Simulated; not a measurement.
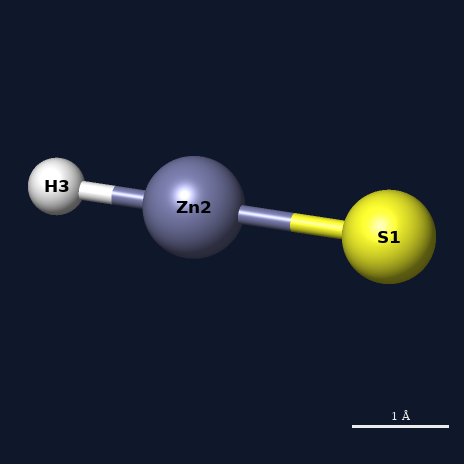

Numbered structure. Charge 0, doublet. Computed geometry: PBE0-D4/def2-TZVP optimisation. No frequency run is at hand to confirm it as a minimum.

Which atoms are bonded, and how long are the bonds?

```tsv
bond	length (Å)
S1–Zn2	2.175
Zn2–H3	1.531
```

Cost: the PBE0-D4/def2-TZVP relaxation behind this (3 atoms in its input) needed 65 s on 2 threads (processor not recorded). The program was a development build.
